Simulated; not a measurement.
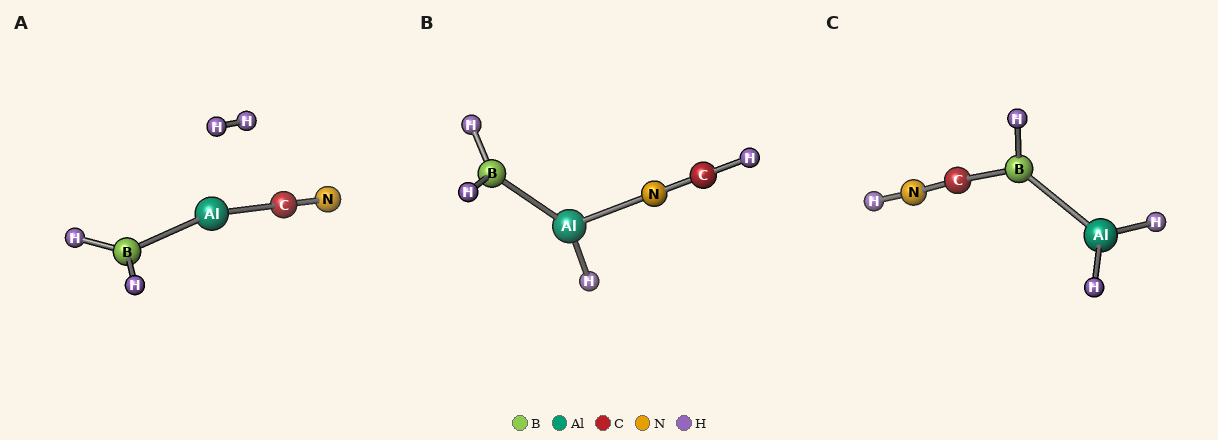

3 stationary structures of one formula. Charge +1, singlet. Geometries: PBE0-D4/def2-TZVP. Electronic energies: PBE0-D4/def2-TZVP, without zero-point energy. No frequency run is at hand to confirm each as a minimum. Each is one conformer, not always the lowest.

### Which is lowest in energy, and by how much?

B is lowest (Cs); C lies 87.9 kJ/mol above it (Cs), A lies 167.3 kJ/mol above it (Cs).

Run times: 3 timed runs behind this (PBE0-D4/def2-TZVP; inputs of 8 atoms) took 20 to 40 s of wall time each, on 2 threads of Arm Neoverse V2. The hosts were shared, and the program was a development build.
